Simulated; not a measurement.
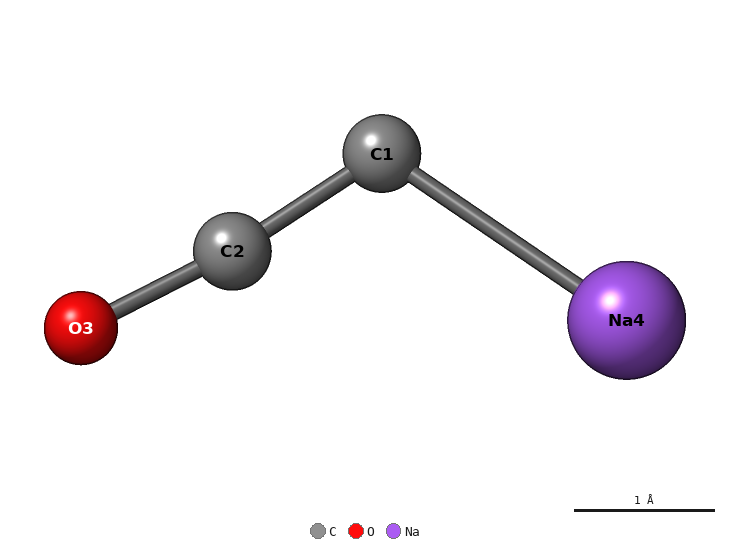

Orthographic view with a scale bar. The species has charge −1 and is a spin singlet. The computed structure is the end point of a PBE0-D4/def2-TZVPD optimisation. No frequency run is at hand to confirm it as a minimum.

Write Cartesian coordinates in Å in the frame of the picture: x to the right, y up, z towards the viewer, origin at the mean of the atomic positions.

```xyz
4
C2NaO
C    0.37   0.78  -0.26
C   -0.70   0.09  -0.08
O   -1.78  -0.46   0.04
Na   2.12  -0.41   0.30
```

The PBE0-D4/def2-TZVPD run behind this (4 atoms in its input) took 27 s of wall time on 2 threads of Arm Neoverse V1. The host was shared, so the time is rough. The program was a development build.
